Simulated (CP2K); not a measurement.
# GFN1-xTB run of CH6SSi (SMILES [SiH3]CS)

What is the energy difference between two shapes of CH6SSi at GFN1-xTB? 

The calculation is run with CP2K 2026.2.

1 further run of the same task is left out (set aside as unsound or not needed).

## (1) The molecule

CH6SSi has 9 atoms, charge 0, and is taken as a singlet. SMILES: `[SiH3]CS`. The shape is that of a GFN2-xTB optimisation. This is one conformer, not always the lowest.

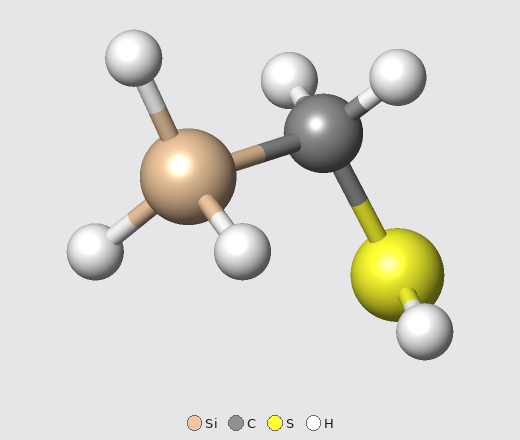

Viewed from a chosen angle; silicon light orange, carbon grey, sulfur yellow, hydrogen white.

## (2) A single-point energy at GFN1-xTB

Contents of calc.inp:

```
&GLOBAL
  PROJECT_NAME calc
  RUN_TYPE ENERGY
  PRINT_LEVEL MEDIUM
&END
&FORCE_EVAL
  METHOD QUICKSTEP
  &DFT
    &QS
      METHOD XTB
      EPS_DEFAULT 1.0E-10
      &XTB
        GFN_TYPE 1
        CHECK_ATOMIC_CHARGES F
      &END
    &END
    &POISSON
      PERIODIC NONE
      POISSON_SOLVER ANALYTIC
    &END
    &SCF
      SCF_GUESS ATOMIC
      EPS_SCF 1.0E-06
      MAX_SCF 150
      ADDED_MOS 4
      &DIAGONALIZATION
        ALGORITHM STANDARD
      &END
      &MIXING
        METHOD BROYDEN_MIXING
        ALPHA 0.2
        NBUFFER 8
      &END
      &SMEAR ON
        METHOD FERMI_DIRAC
        ELECTRONIC_TEMPERATURE [K] 300
      &END
    &END
    &PRINT
      &MOMENTS
        PERIODIC F
        REFERENCE COM
        MAX_MOMENT 1
      &END
      &MO ON
        ENERGIES T
        OCCUPATION_NUMBERS T
        NDIGITS 6
        &EACH
          QS_SCF 0
        &END
        ADD_LAST NUMERIC
      &END
      &HIRSHFELD OFF
      &END
    &END
  &END
  &SUBSYS
    &CELL
      ABC 13 12.1 14.1
      PERIODIC NONE
    &END
    &COORD
      Si    -0.898030     0.239000    -0.645210
      C      0.889410    -0.062170    -0.056770
      S      0.928850    -1.060330     1.473860
      H     -1.537740    -1.056260    -0.855130
      H     -0.829700     1.021650    -1.878370
      H     -1.588610     0.985960     0.409360
      H      1.454610    -0.650420    -0.776700
      H      1.444840     0.855430     0.131480
      H      0.136370    -0.272860     2.197480
    &END
    &TOPOLOGY
      &CENTER_COORDINATES
      &END
    &END
  &END
&END
```

Started as:

```bash
$ OMP_NUM_THREADS=1 cp2k.psmp -i calc.inp > calc.out 2>&1
```

Log:

```text
CP2K| version string:                                       CP2K version 2026.2
[...]
 GLOBAL| Method name                                                        CP2K
[...]
 GLOBAL| Run type                                                         ENERGY
[...]
                             - Atoms:                                          9
[...]
                             - Spherical basis functions:                     34
[...]
 Number of electrons:                                                         20
[...]
     1 NoMix/Diag. 0.20E+00    0.0     0.28138643       -10.8726609297 -1.09E+01
[...]
    42 Broy./Diag. 0.20E+00    0.0     0.00000012       -10.8930718710 -1.18E-07
  *** SCF run converged in    42 steps ***
[...]
  Fermi energy:                                                -0.24101528806638
[...]
 TB_DIPOLE| Moment [Debye]         -0.00240596       0.58378810       0.11374585
 TB_DIPOLE| Derivative [a.u.]       0.00000000       0.00000000       0.00000000
[...]
 ENERGY| Total FORCE_EVAL ( QS ) energy [hartree]            -10.893071870974101
[...]
```

Wall time 0.4 s (1 thread of Arm Neoverse V1, shared host).

## (3) The distorted shape, same level

Contents of molecule.inp:

```
&GLOBAL
    PROJECT molecule
    RUN_TYPE ENERGY
    PRINT_LEVEL MEDIUM
&END GLOBAL

&FORCE_EVAL
    METHOD QUICKSTEP
    &DFT
        ! Quickstep
        &QS
            METHOD XTB
            EPS_DEFAULT 1.0E-10
            &XTB
                GFN_TYPE 1
                CHECK_ATOMIC_CHARGES F
            &END XTB
        &END QS
        ! isolated system
        &POISSON
            PERIODIC NONE
            POISSON_SOLVER ANALYTIC
        &END POISSON
        &SCF
            SCF_GUESS ATOMIC
            EPS_SCF 1.0E-06
            MAX_SCF 150
            ADDED_MOS 4
            &DIAGONALIZATION
                ALGORITHM STANDARD
            &END DIAGONALIZATION
            &MIXING
                METHOD BROYDEN_MIXING
                ALPHA 0.2
                NBUFFER 8
            &END MIXING
            &SMEAR ON
                METHOD FERMI_DIRAC
                ELECTRONIC_TEMPERATURE [K] 300
            &END SMEAR
        &END SCF
        &PRINT
            &MOMENTS
                PERIODIC F
                REFERENCE COM
                MAX_MOMENT 1
            &END MOMENTS
            &MO ON
                ENERGIES T
                OCCUPATION_NUMBERS T
                NDIGITS 6
                &EACH
                    QS_SCF 0
                &END EACH
                ADD_LAST NUMERIC
            &END MO
            &HIRSHFELD OFF
            &END HIRSHFELD
        &END PRINT
    &END DFT
    &SUBSYS
        ! box in angstrom
        &CELL
            ABC 13.1 12.1 14.1
            PERIODIC NONE
        &END CELL
        &COORD
            Si    -0.888159     0.254300    -0.636112
            C      0.910698    -0.062438    -0.060191
            S      0.943618    -1.108459     1.482216
            H     -1.522727    -1.000266    -0.867659
            H     -0.847797     1.040101    -1.866063
            H     -1.597023     0.953867     0.409535
            H      1.514600    -0.642172    -0.784913
            H      1.454680     0.857903     0.088274
            H      0.111864    -0.270548     2.196054
        &END COORD
        &TOPOLOGY
            &CENTER_COORDINATES
            &END CENTER_COORDINATES
        &END TOPOLOGY
    &END SUBSYS
&END FORCE_EVAL
```

Started as:

```bash
$ OMP_NUM_THREADS=1 cp2k.psmp -i molecule.inp > molecule.out 2>&1
```

Log:

```text
CP2K| version string:                                       CP2K version 2026.2
[...]
 GLOBAL| Method name                                                        CP2K
[...]
 GLOBAL| Run type                                                         ENERGY
[...]
                             - Atoms:                                          9
[...]
                             - Spherical basis functions:                     34
[...]
 Number of electrons:                                                         20
[...]
     1 NoMix/Diag. 0.20E+00    0.0     0.30529544       -10.8705410697 -1.09E+01
[...]
    24 Broy./Diag. 0.20E+00    0.0     0.00000060       -10.8914781691  1.52E-07
  *** SCF run converged in    24 steps ***
[...]
  Fermi energy:                                                -0.24610944358747
[...]
 TB_DIPOLE| Moment [Debye]          0.03026344       0.58824460       0.11688624
 TB_DIPOLE| Derivative [a.u.]       0.00000000       0.00000000       0.00000000
[...]
 ENERGY| Total FORCE_EVAL ( QS ) energy [hartree]            -10.891478169076629
[...]
```

Wall time 0.4 s (1 thread of Arm Neoverse V1, shared host).

## (4) What came out

Level: GFN1-xTB.

```
                                                  quantity         value
                                 first shape: total energy  -10.89307 Eh
    first shape: dipole moment (from atomic charges alone)        0.59 D
                                  first shape: HOMO energy     -10.74 eV
                                  first shape: LUMO energy      -5.66 eV
                                first shape: HOMO–LUMO gap       5.08 eV
                            first shape: dispersion energy  -7.58 kJ/mol
                             distorted shape: total energy  -10.89148 Eh
distorted shape: dipole moment (from atomic charges alone)        0.60 D
                              distorted shape: HOMO energy     -10.83 eV
                              distorted shape: LUMO energy      -5.80 eV
                            distorted shape: HOMO–LUMO gap       5.03 eV
                        distorted shape: dispersion energy  -7.57 kJ/mol
                    energy change with the atoms displaced      0.043 eV
```

What this shows: With the atoms displaced the energy rises by 0.04 eV (4.2 kJ/mol). The first shape isn't relaxed at this level, so the change isn't measured from a minimum. The dipole (first shape) comes from point charges on the atoms alone, without atomic dipoles, so it is partial. The dipole (distorted shape) comes from point charges on the atoms alone, without atomic dipoles, so it is partial.
